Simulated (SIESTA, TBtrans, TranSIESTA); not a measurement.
# 7 atomic layers of Si(001) between NiSi2(001) leads (relaxed at zero bias, lead layers held): electron transport, part 2 of 4

Aim: how much does the transmission of 7 atomic layers of Si(001) between NiSi2(001) leads (relaxed at zero bias, lead layers held) hang on the level of theory, and what does each level cost? The current runs along the third cell vector; the first and last atoms are layers of the leads.

SIESTA 5.4.2, TranSIESTA 5.4.2 and TBtrans 5.4.2; PBE, numerical atomic orbitals (DZP), PseudoDojo norm-conserving files converted to PSML; other levels are named step by step (the session's first sound run).

So far. Step 2 (Relaxation with the leads held): The path lists 6 of the run's 7 geometries; the energy of the last one is missing from the table. From the first geometry to the last the energy changes by -0.364 eV. Step 3 (One principal layer of the lead): SIESTA lists orbital radii in bohr. The longest on the lead's atoms, 6.84 bohr, is 3.62 Å, so two such orbitals overlap up to 7.24 Å; the nearest atoms of layers two apart are 12.39 Å apart.

## Step 4: Self-consistent junction, 0 V

This step: PBE, numerical atomic orbitals (DZP), PseudoDojo norm-conserving files converted to PSML; open system by non-equilibrium Green functions (TranSIESTA 5.4.2).

System of this step: 7 atomic layers of Si(001) between NiSi2(001) leads as built, then relaxed. The cell holds 45 atoms: 12 Ni and 33 Si. Cell: a = 3.847 Å, b = 3.847 Å, c = 43.805 Å, α = 90.0°, β = 90.0°, γ = 90.0°. Regions: left electrode layer, 12 atoms (4 Ni and 8 Si); scattering region, 21 atoms (4 Ni and 17 Si); right electrode layer, 12 atoms (4 Ni and 8 Si). The structure's axis is c.

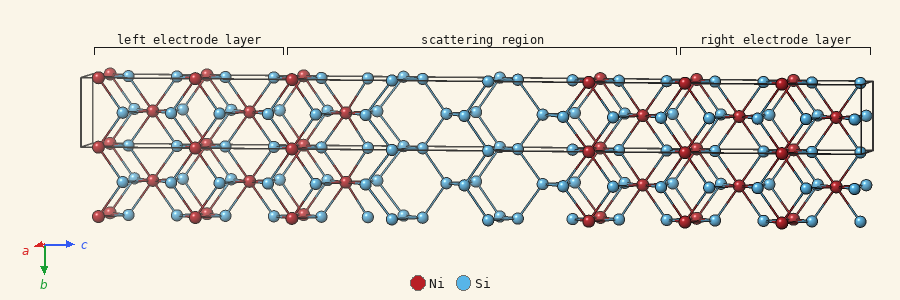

The cell of this step (nickel red, silicon blue). 1×2×1 cells are drawn. Some periodic images of atoms are drawn too.

The scattering region is made self-consistent with the leads attached; the density comes from a contour in the complex plane, and the charge is free to flow in or out.

The input, DEV.fdf:

```
SystemLabel DEV
NumberOfAtoms 45
NumberOfSpecies 2
%block ChemicalSpeciesLabel
  1 28 Ni
  2 14 Si
%endblock ChemicalSpeciesLabel
LatticeConstant 1.0 Ang
%block LatticeVectors
  3.846661 0.000000 0.000000
  0.000000 3.846661 0.000000
  0.000000 0.000000 43.805500
%endblock LatticeVectors
AtomicCoordinatesFormat Ang
%block AtomicCoordinatesAndAtomicSpecies
  0.000000 0.000000 0.680000 1
  1.923330 0.000000 2.040000 2
  0.000000 1.923330 2.040000 2
  1.923330 1.923330 3.400000 1
  1.923330 0.000000 4.760000 2
  0.000000 1.923330 4.760000 2
  0.000000 0.000000 6.120000 1
  1.923330 0.000000 7.480000 2
  0.000000 1.923330 7.480000 2
  1.923330 1.923330 8.840000 1
  1.923330 0.000000 10.200000 2
  0.000000 1.923330 10.200000 2
  -0.000001 -0.000000 11.542083 1
  1.923330 -0.000000 12.871942 2
  -0.000000 1.923330 12.881166 2
  1.923330 1.923330 14.240451 1
  1.923330 -0.000000 15.475333 2
  -0.000000 1.923330 15.678138 2
  -0.000000 -0.000000 17.153340 2
  1.923330 -0.000000 18.550991 2
  1.923330 1.923330 19.887146 2
  -0.000000 1.923330 21.222787 2
  -0.000000 -0.000000 22.558443 2
  1.923330 -0.000000 23.894577 2
  1.923331 1.923330 25.292234 2
  1.923330 -0.000000 26.969865 2
  0.000001 1.923332 26.767774 2
  -0.000000 0.000000 28.205742 1
  1.923330 -0.000000 29.575244 2
  -0.000000 1.923330 29.568016 2
  1.923330 1.923330 30.907328 1
  1.923330 -0.000000 32.253149 2
  -0.000000 1.923330 32.263112 2
  0.000000 0.000000 33.605500 1
  1.923330 0.000000 34.965500 2
  0.000000 1.923330 34.965500 2
  1.923330 1.923330 36.325500 1
  1.923330 0.000000 37.685500 2
  0.000000 1.923330 37.685500 2
  0.000000 0.000000 39.045500 1
  1.923330 0.000000 40.405500 2
  0.000000 1.923330 40.405500 2
  1.923330 1.923330 41.765500 1
  1.923330 0.000000 43.125500 2
  0.000000 1.923330 43.125500 2
%endblock AtomicCoordinatesAndAtomicSpecies
XC.Functional GGA
XC.Authors PBE
PAO.BasisSize DZP
PAO.EnergyShift 0.01 Ry
PAO.SplitNorm 0.15
Mesh.Cutoff 300 Ry
ElectronicTemperature 300 K
Spin non-polarized
MaxSCFIterations 200
SCF.MustConverge true
SCF.DM.Tolerance 0.002
SCF.H.Tolerance 0.03 eV
TS.SCF.DM.Tolerance 0.0001
TS.SCF.H.Tolerance 2.205e-04 Ry
SCF.Mixer.Method Pulay
SCF.Mixer.Weight 0.05
SCF.Mixer.History 10
WriteMullikenPop 1
%block kgrid.MonkhorstPack
  8 0 0 0.0
  0 8 0 0.0
  0 0 2 0.0
%endblock kgrid.MonkhorstPack
%block TS.Elecs
  Left
  Right
%endblock TS.Elecs
%block TS.Elec.Left
  HS ELEC.TSHS
  DM-init bulk
  chemical-potential Left
  semi-inf-direction -A3
  electrode-position 1
  bulk true
  Eta 0.0001 eV
  Out-of-core true
  tbt.Out-of-core false
%endblock TS.Elec.Left
%block TS.Elec.Right
  HS ELEC.TSHS
  DM-init bulk
  chemical-potential Right
  semi-inf-direction +A3
  electrode-position end -1
  bulk true
  Eta 0.0001 eV
  Out-of-core true
  tbt.Out-of-core false
%endblock TS.Elec.Right
%block TS.ChemPots
  Left
  Right
%endblock TS.ChemPots
%block TS.ChemPot.Left
  mu V/2
  contour.eq
    begin
      C-Left
      T-Left
    end
%endblock TS.ChemPot.Left
%block TS.Contour.C-Left
  part circle
  from -130.0 eV + V/2 to -10 kT + V/2
  points 40
  method g-legendre
%endblock TS.Contour.C-Left
%block TS.Contour.T-Left
  part tail
  from prev to inf
  points 10
  method g-fermi
%endblock TS.Contour.T-Left
%block TS.ChemPot.Right
  mu -V/2
  contour.eq
    begin
      C-Right
      T-Right
    end
%endblock TS.ChemPot.Right
%block TS.Contour.C-Right
  part circle
  from -130.0 eV - V/2 to -10 kT - V/2
  points 40
  method g-legendre
%endblock TS.Contour.C-Right
%block TS.Contour.T-Right
  part tail
  from prev to inf
  points 10
  method g-fermi
%endblock TS.Contour.T-Right
TS.Elecs.Neglect.Principal true
TS.Contours.Eq.Pole 2.5 eV
%block TS.Contours.nEq
  neq
%endblock TS.Contours.nEq
%block TS.Contour.nEq.neq
  part line
  from -|V|/2 - 5 kT to |V|/2 + 5 kT
  delta 0.02 eV
  method mid-rule
%endblock TS.Contour.nEq.neq
Diag.ParallelOverK true
SaveElectrostaticPotential true
DM.UseSaveDM true
SolutionMethod transiesta
TS.Voltage 0 eV
TS.SCF.dQ.Converge false
TS.Contours.nEq.Eta 0.005 eV
```

Started as:

```sh
$ OMP_NUM_THREADS=1 mpirun -n 8 siesta DEV.fdf > dzp.scf0.out
```

Output:

```text
[set-up: chosen lines alone; mixer, timer, moment and ruler lines and repeats of a warning are left out throughout]
                           *  WELCOME TO SIESTA  *
reinit: Reading from file DEV.fdf
reinit: System Label: DEV
Semicore shell(s) with  8 electrons included in the valence for Ni
# WARNING: This information might be incomplete!
siesta: System type = bulk
initatomlists: Number of atoms, orbitals, and projectors:     45   657   810
redata: Spin configuration                          = none
redata: Mesh Cutoff                                 =   300.0000 Ry
redata: Max. number of SCF Iter                     =      200
Total number of electrons:   348.000000
siesta: k-grid: Number of k-points = 77
Electrode: Left has very few k-points in the semi-infinite direction, at least 20 is recommended.
ts: Voltage                                         =    0.0000 Volts
ts: Electronic temperature                          =  300.000000 K
ts: Solution method                                 =    BTD
ts:           >> Electrodes <<
ts: >> Left
ts:   Semi-infinite direction for electrode         = negative wrt. E3
ts:   Chemical shift                                =    0.000000 eV
ts:   Electronic temperature                        =  300.000000 K
ts:   Bulk H, S in electrode region                 =    T
ts: >> Right
ts:   Semi-infinite direction for electrode         = positive wrt. E3
ts:   Chemical shift                                =    0.000000 eV
ts:   Electronic temperature                        =  300.000000 K
ts:   Bulk H, S in electrode region                 =    T
ts:            >> Residual contour <<
ts:    Number of poles                              =   16
ts:          >> Equilibrium contour <<
 Left principal cell is perfect!
 Right principal cell is perfect!
Attempting to read DM, EDM from TSDE file... Failed...
Attempting to read DM from file... Failed...
transiesta: Initialization run using siesta
InitMesh: MESH = 48 x 48 x 480 = 1105920
InitMesh: Mesh cutoff (required, used) =   300.000   331.839 Ry
[...]
iscf     Eharris(eV)        E_KS(eV)     FreeEng(eV)     dDmax    Ef(eV) dHmax(eV)
   scf:    1   -56077.123645   -57797.374354   -57797.411372  1.704321 -2.750414261.935648
   scf:    2    70622.587306   -17567.351553   -17567.410953  1.608667  1.648405**********
   scf:    3   -62482.854644   -58252.117737   -58252.159508  1.727794 -2.888380175.877102
   scf:    4   -58491.696870   -58508.571177   -58508.604448  0.220473 -2.686377 25.856355
   scf:    5   -58501.099474   -58528.804106   -58528.828599  0.104746 -2.963732 77.670074
   scf:    6   -58505.564550   -58530.291829   -58530.318063  0.063569 -3.211638 87.528044
   scf:    7   -58571.485117   -58560.990584   -58561.011853  0.055379 -3.439981 58.335830
   scf:    8   -58581.988801   -58573.142231   -58573.164562  0.025015 -3.582119 35.974678
   scf:    9   -58581.874026   -58578.665414   -58578.695084  0.012720 -3.677332 14.685480
   scf:   10   -58579.636052   -58579.779144   -58579.815262  0.010898 -3.736298  1.475545
   scf:   11   -58579.542422   -58579.777318   -58579.811733  0.013483 -3.734316  4.847577
   scf:   12   -58578.796948   -58579.701844   -58579.741099  0.022793 -3.777755  7.993548
[... 57 further cycles ...]
ts-scf:   49   -70931.694486   -70931.699053   -70931.699053  0.001212 -3.753326  0.107831
ts-q:         D        E1        C1        E2        C2         dQ
ts-q:   138.127   102.143     1.904   102.143     1.824 -0.273E-02
ts-scf:   50   -70931.663553   -70931.681301   -70931.681301  0.000800 -3.753326  0.120013
ts-q:   138.125   102.143     1.902   102.143     1.826 -0.386E-02
ts-scf:   51   -70931.719428   -70931.700386   -70931.700386  0.001111 -3.753326  0.047545
ts-q:   138.125   102.143     1.902   102.143     1.827 -0.458E-02
ts-scf:   52   -70931.709937   -70931.705160   -70931.705160  0.000952 -3.753326  0.027962
ts-q:   138.123   102.143     1.902   102.143     1.827 -0.533E-02
ts-scf:   53   -70931.718746   -70931.711952   -70931.711952  0.001795 -3.753326  0.019294
ts-q:   138.123   102.143     1.901   102.143     1.827 -0.577E-02
ts-scf:   54   -70931.708787   -70931.710370   -70931.710370  0.000398 -3.753326  0.012263
ts-q:   138.123   102.143     1.901   102.143     1.827 -0.597E-02
ts-scf:   55   -70931.706947   -70931.708659   -70931.708659  0.000240 -3.753326  0.004420
ts-q:   138.123   102.143     1.900   102.143     1.828 -0.611E-02
ts-scf:   56   -70931.725202   -70931.716932   -70931.716932  0.000671 -3.753326  0.014508
ts-q:   138.123   102.143     1.900   102.143     1.828 -0.602E-02
ts-scf:   57   -70931.727177   -70931.722055   -70931.722055  0.000331 -3.753326  0.010223
ts-q:   138.123   102.143     1.900   102.143     1.828 -0.575E-02
ts-scf:   58   -70931.728638   -70931.725349   -70931.725349  0.000167 -3.753326  0.005898
ts-q:   138.123   102.143     1.900   102.143     1.828 -0.583E-02
ts-scf:   59   -70931.725585   -70931.725467   -70931.725467  0.000121 -3.753326  0.003341
ts-q:   138.123   102.143     1.900   102.143     1.828 -0.567E-02
ts-scf:   60   -70931.732110   -70931.728790   -70931.728790  0.000076 -3.753326  0.001473
SCF Convergence by DM+H criterion
max |DM_out - DM_in|         :     0.0000756616
max |H_out - H_in|      (eV) :     0.0014729428
     Q(TS) - Q(dev)          :    -0.0056713755
SCF cycle converged after 60 iterations
[...]
siesta: E_KS(eV) =           -58582.9302
[...]
Max    2.805339    constrained
[...]
Max    2.805339    constrained
[...]
transiesta: Charge distribution, target =    348.00000
Total charge                  [Q]  :    347.99433
Device                        [D]  :    138.12313
Left                          [E1] :   102.14271
Left                 / device [C1] :     1.90006
Right                         [E2] :   102.14271
Right                / device [C2] :     1.82842
Other                         [O]  :      1.85729
Excess charge                [dQ]  : -5.67138E-03
[...]
siesta: Final energy (eV):
siesta:  Band Struct. =   -9760.701486
siesta:       Kinetic =   27213.992921
siesta:       Hartree =   88955.019078
siesta:         Edftu =       0.000000
siesta:       Eso     =       0.000000
siesta:    Ext. field =       0.000000
siesta:         Exch. =   -7875.000465
siesta:         Corr. =    -544.566568
siesta:     Bulk bias =       0.000000
siesta:   Exch.-corr. =   -8419.567033
siesta:  Ion-electron = -206135.156144
siesta:       Ion-ion =   39802.781001
siesta:       Ekinion =       0.000000
siesta: D3 dispersion =       0.000000
siesta:         Total =  -58582.930178
ts:         E-dN  =       0.000000
ts:     Band Stru =   -3505.263761
ts:       Kinetic =    9342.250144
ts:      Ion-elec = -200612.211980
ts:         Total =  -70931.728790
siesta:         Fermi =      -3.753326
[...]
WARNING: BASIS_ENTHALPY and BASIS_HARRIS_ENTHALPY files are deprecated. They will be removed in future releases.
[...]
Job completed
Job completed
```

Elapsed: 16 min, on 8 MPI ranks of Arm Neoverse V2, shared host; peak memory 3 GiB.

This step gave:

```yaml
orbitals: 657
excess_charge_of_the_open_region: -0.00567 e
```

The open region is not held to a fixed charge; it ends 0.0057 electron under neutrality, which is small.

## Step 5: T(E) at 0 V

This step: PBE, numerical atomic orbitals (DZP), PseudoDojo norm-conserving files converted to PSML; open system by non-equilibrium Green functions (TBtrans 5.4.2).

With the Hamiltonian fixed, the transmission follows on an energy grid along the real axis; no further self-consistency is needed.

The input, TBT.fdf:

```
TS.Voltage 0 eV
%block TBT.k
  14 0 0 0.0
  0 14 0 0.0
  0 0 1 0.0
%endblock TBT.k
%block TBT.Contour.line
  from -0.62 eV to 0.62 eV
  delta 0.04 eV
  method mid-rule
%endblock TBT.Contour.line
TBT.T.Bulk true
TBT.DOS.Gf true
TBT.T.Eig 0
TBT.Elecs.Eta 0.0001 eV
%include DEV.fdf
```

Started as:

```sh
$ OMP_NUM_THREADS=1 mpirun -n 8 tbtrans TBT.fdf > dzp.tbt0.out
```

Output:

```text
[set-up: chosen lines alone; mixer, timer, moment and ruler lines and repeats of a warning are left out throughout]
                           *  WELCOME TO TBtrans  *
reinit: Reading from file TBT.fdf
reinit: System Label: DEV
tbt: Number of transport k-points = 100
tbt: Electronic temperature (reference)             =  300.0000 K
tbt: No applied bias
tbt:           >> Electrodes <<
tbt: >> Left
tbt:   Chemical shift                               =    0.000000 eV
tbt:   Electronic temperature                       =  300.000000 K
tbt:   Electrode self-energy imaginary Eta          =  0.1000E-03 eV
tbt: >> Right
tbt:   Chemical shift                               =    0.000000 eV
tbt:   Electronic temperature                       =  300.000000 K
tbt:   Electrode self-energy imaginary Eta          =  0.1000E-03 eV
ts:              >> TBtrans contour <<
 Left principal cell is perfect!
 Right principal cell is perfect!
Region (21): [A]-device
  [ 13 -- 33 ]
  [ 1 -- 12 ]
  [ 13 -- 19 ]
  [ 34 -- 45 ]
Region (3): [TRI] device region
tbt: [memory] sum of electrode and sparse: 25.407 MB
tbt: Estimated file size of DEV.TBT.nc: 7.815 MB
[...]
Currents (ensure entire Fermi function window):
Left -> Right, V [V] / I [A]:  0.00000     V /  0.00000     A
Left -> Right, V [V] / P [W]:  0.00000     V /  0.00000     W
```

Elapsed: 2.8 min, on 8 MPI ranks; peak memory 0.56 GiB.

Numbers from this step:

| Quantity | Value |
| --- | --- |
| transmission at the Fermi level | 0.1271 |
| open channels of the lead | 0.9840 |
| conductance | 0.1394 G₀ |
| conductance per area | 7.30e13 S/m² |

One spin. Transmission against energy, zero at the Fermi level:

| energy (eV) | transmission |
| --- | --- |
| -0.600 | 0.113 |
| -0.480 | 0.0943 |
| -0.360 | 0.104 |
| -0.320 | 0.0792 |
| -0.200 | 0.107 |
| -0.080 | 0.158 |
| 0.000 | 0.127 |
| 0.080 | 0.147 |
| 0.160 | 0.139 |
| 0.200 | 0.128 |
| 0.320 | 0.140 |
| 0.480 | 0.219 |
| 0.600 | 0.251 |

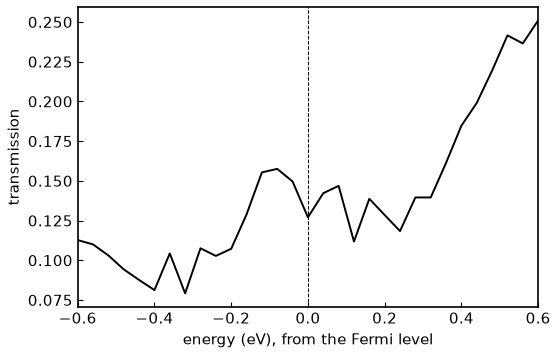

Transmission against energy.

At the mean Fermi level; k in fractions of b1, b2. Transmission by k, the first 40 of 100 rows:

| k1 | k2 | weight | t |
| --- | --- | --- | --- |
| -0.4286 | 0 | 0.0102 | 1.92e-11 |
| -0.3571 | 0 | 0.0102 | 7.89e-5 |
| -0.2857 | 0 | 0.0102 | 0.001653 |
| -0.2143 | 0 | 0.0102 | 0.09822 |
| -0.1429 | 0 | 0.0102 | 0.1044 |
| -0.07143 | 0 | 0.0102 | 0.24 |
| 0 | 0 | 0.005102 | 1.253 |
| 0.5 | 0 | 0.005102 | 1.09e-11 |
| -0.4286 | 0.07143 | 0.0102 | 6.76e-10 |
| -0.3571 | 0.07143 | 0.0102 | 1.22e-10 |
| -0.2857 | 0.07143 | 0.0102 | 0.003255 |
| -0.2143 | 0.07143 | 0.0102 | 0.01987 |
| -0.1429 | 0.07143 | 0.0102 | 0.04663 |
| -0.07143 | 0.07143 | 0.0102 | 0.3163 |
| 0 | 0.07143 | 0.0102 | 0.2296 |
| 0.07143 | 0.07143 | 0.0102 | 0.3163 |
| 0.1429 | 0.07143 | 0.0102 | 0.04663 |
| 0.2143 | 0.07143 | 0.0102 | 0.01987 |
| 0.2857 | 0.07143 | 0.0102 | 0.003255 |
| 0.3571 | 0.07143 | 0.0102 | 1.22e-10 |
| 0.4286 | 0.07143 | 0.0102 | 6.76e-10 |
| 0.5 | 0.07143 | 0.0102 | 9.97e-10 |
| -0.4286 | 0.1429 | 0.0102 | 9.44e-10 |
| -0.3571 | 0.1429 | 0.0102 | 7.74e-8 |
| -0.2857 | 0.1429 | 0.0102 | 2.82e-9 |
| -0.2143 | 0.1429 | 0.0102 | 0.04356 |
| -0.1429 | 0.1429 | 0.0102 | 0.08492 |
| -0.07143 | 0.1429 | 0.0102 | 0.06124 |
| 0 | 0.1429 | 0.0102 | 0.1416 |
| 0.07143 | 0.1429 | 0.0102 | 0.06124 |
| 0.1429 | 0.1429 | 0.0102 | 0.08492 |
| 0.2143 | 0.1429 | 0.0102 | 0.04356 |
| 0.2857 | 0.1429 | 0.0102 | 2.82e-9 |
| 0.3571 | 0.1429 | 0.0102 | 7.74e-8 |
| 0.4286 | 0.1429 | 0.0102 | 9.44e-10 |
| 0.5 | 0.1429 | 0.0102 | 6.37e-10 |
| -0.4286 | 0.2143 | 0.0102 | 8.84e-11 |
| -0.3571 | 0.2143 | 0.0102 | 8.89e-4 |
| -0.2857 | 0.2143 | 0.0102 | 0.02463 |
| -0.2143 | 0.2143 | 0.0102 | 0.3444 |

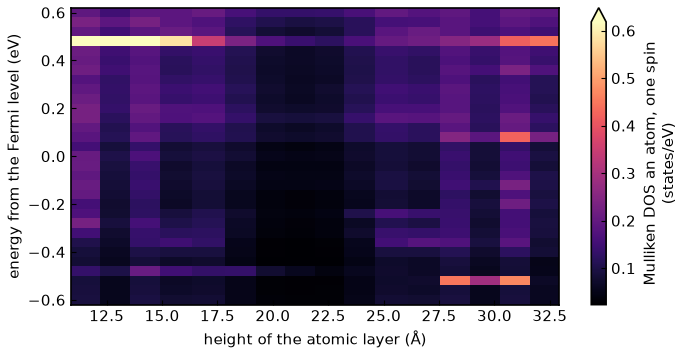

Mulliken DOS an atom, one spin over height of the atomic layer and energy from the Fermi level.

One spin. Table of open channels of the lead by energy, zero at the Fermi level:

| energy (eV) | open channels of the lead |
| --- | --- |
| -0.600 | 0.954 |
| -0.480 | 0.851 |
| -0.320 | 0.895 |
| -0.200 | 0.923 |
| -0.080 | 0.942 |
| 0.000 | 0.984 |
| 0.080 | 1.07 |
| 0.200 | 1.35 |
| 0.320 | 1.37 |
| 0.480 | 1.43 |
| 0.600 | 1.53 |

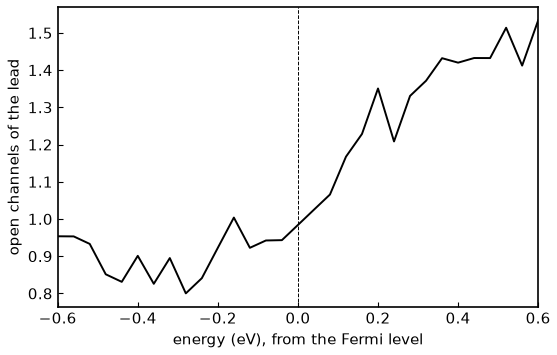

Open channels of the lead against energy.

One spin; device region. Table of density of states, device by energy, zero at the Fermi level; read off at these points:

| energy (eV) | density of states, device (states/eV) |
| --- | --- |
| -0.600 | 1.36 |
| -0.520 | 2.52 |
| -0.440 | 1.25 |
| -0.400 | 1.59 |
| -0.320 | 2.10 |
| -0.240 | 2.10 |
| -0.160 | 1.78 |
| -0.120 | 2.07 |
| -0.040 | 1.87 |
| 0.000 | 2.05 |
| 0.040 | 1.84 |
| 0.080 | 3.27 |
| 0.120 | 2.61 |
| 0.160 | 3.20 |
| 0.240 | 2.71 |
| 0.320 | 2.58 |
| 0.400 | 2.71 |
| 0.440 | 2.85 |
| 0.480 | 8.13 |
| 0.520 | 3.29 |
| 0.600 | 3.65 |

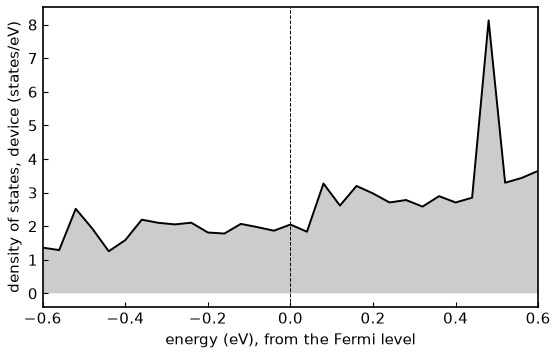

Density of states, device against energy.

The conductance is 0.139 G0. By hand: With G0 = 2e²/h = 77.48 µS, G = 0.139 × 77.48 µS = 10.8 µS, a resistance of 92.6 kΩ a cell. Per area that is a resistance of 0.0137 Ω µm², or 11.8 fΩ m² once the contact resistance of the lead's 0.9904 channels (thermal mean) is taken off.

## Step 6: The junction at zero bias, case periodic cell

This step: PBE, numerical atomic orbitals (DZP), PseudoDojo norm-conserving files converted to PSML; periodic run of the junction (SIESTA 5.4.2).

Changed here: periodic cell. A periodic run needs no contour and no self-energies in its cycle; at zero bias it agrees with the open one where the leads screen well.

DEV.fdf, as its differences from that of step 4:

```diff
@@ -71,6 +71,4 @@
 SCF.MustConverge true
-SCF.DM.Tolerance 0.002
-SCF.H.Tolerance 0.03 eV
-TS.SCF.DM.Tolerance 0.0001
-TS.SCF.H.Tolerance 2.205e-04 Ry
+SCF.DM.Tolerance 0.0001
+SCF.H.Tolerance 0.001 eV
 SCF.Mixer.Method Pulay
@@ -168,5 +166,3 @@
 DM.UseSaveDM true
-SolutionMethod transiesta
-TS.Voltage 0 eV
-TS.SCF.dQ.Converge false
-TS.Contours.nEq.Eta 0.005 eV
+SolutionMethod diagon
+TS.HS.Save true
```

Started as:

```sh
$ OMP_NUM_THREADS=1 mpirun -n 8 siesta DEV.fdf > periodic.scf0.out
```

Output:

```text
[...]
initatomlists: Number of atoms, orbitals, and projectors:     45   657   810
siesta: k-grid: Number of k-points = 77
Attempting to read DM from file... Failed...
InitMesh: MESH = 48 x 48 x 480 = 1105920
[...]
iscf     Eharris(eV)        E_KS(eV)     FreeEng(eV)     dDmax    Ef(eV) dHmax(eV)
[...]
scf:   26   -58580.144789   -58580.144782   -58580.182128  0.000125 -3.753202  0.001756
   scf:   27   -58580.144782   -58580.144782   -58580.182129  0.000059 -3.753179  0.001381
   scf:   28   -58580.144783   -58580.144782   -58580.182129  0.000013 -3.753167  0.001017
   scf:   29   -58580.144783   -58580.144783   -58580.182129  0.000034 -3.753150  0.000500
[...]
SCF Convergence by DM+H criterion
max |DM_out - DM_in|         :     0.0000342903
max |H_out - H_in|      (eV) :     0.0005000790
SCF cycle converged after 29 iterations
siesta:         Total =  -58580.144783
siesta:         Fermi =      -3.753150
Job completed
```

Run time: 5.4 min. Hardware: 8 MPI ranks; peak memory 3 GiB.

Counted from each run's Fermi level, the end layer's on-site energies lie 0.012 eV from those of the bulk electrode, a small step on average.

(Continued in part 3 of 4.)

[Logs are printed without paths, hosts, clocks, repeated set-up lines and the standing remarks that a program may print on its own settings, such as how far it seeks lower states.]

[Hosts, paths, dates, database ids (printed as entryN), source tags and the programs' standing remarks are cut or masked in the printed files.]

[The hand estimate by Mott's formula is printed only where it lies within 25 % of the full integral.]
